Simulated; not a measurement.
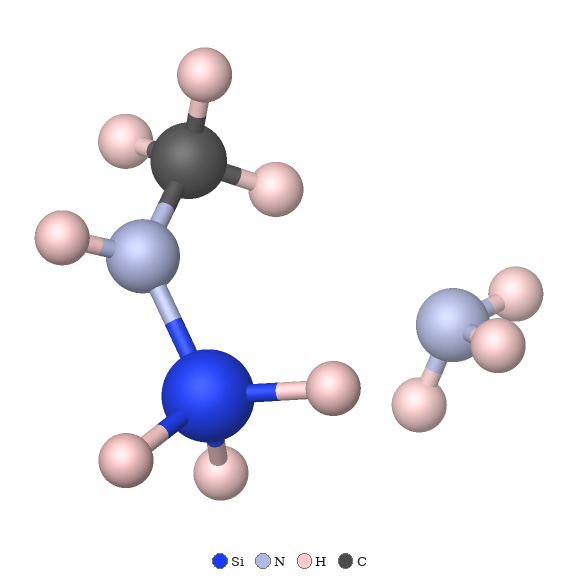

The geometry was computed by an optimisation with PBE0-D4/def2-TZVP.

Q: Give the formula.

A: CH₁₀N₂Si, 14 atoms: 1 carbon, 10 hydrogen, 2 nitrogen and 1 silicon. Judged by distances it falls into 2 fragments: CH7NSi, NH3.

Q: Count the bonded pairs by element.

A: 4 N–H, 3 Si–H, 3 C–H, 1 N–Si, 1 C–N. Sticks follow a distance rule.

Time and hardware: the PBE0-D4/def2-TZVP run behind this (14 atoms in its input) needed 89 s on 8 threads of Arm Neoverse V1. The host was shared, and the program was a development build.
